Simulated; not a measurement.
# Electronic density of states of glassy 61Al₂O₃-39P₂O₅ (mol %)

Glassy 61Al₂O₃-39P₂O₅ (mol %). The cell has 104 atoms. It was melted and quenched with a classical force field, then relaxed with the functional used here. A PBE calculation by the program (a plane-wave cutoff of 420 eV and the Γ point alone). The curves show what each element contributes.

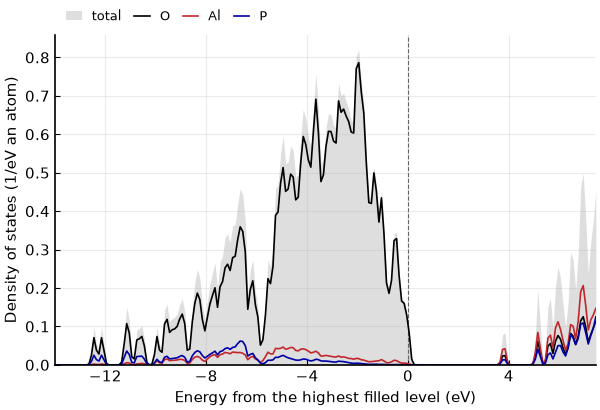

Filled and empty levels are 3.8 eV apart. Only the Γ point was run; other k-points may narrow this a little. The uppermost 1.5 eV of filled states are almost all O p. The lone peak at 3.8 eV is a single level: the Γ point catches only the bottom of that band, and more k-points would fill the empty stretch above it. PBE as a rule gives too small a gap. Another cell of the same composition would give somewhat different levels, above all at the edges of the gap, where single levels can stand apart from the rest.

Cost of the run (SCF and DOS, PBE, Al11P7O34, 104 atoms, k-mesh 1×1×1, cutoff 420 eV): 19 s of wall time on 4 threads of Intel Xeon Platinum 8259CL at 2.50GHz (Skylake/Cascade Lake), shared host.
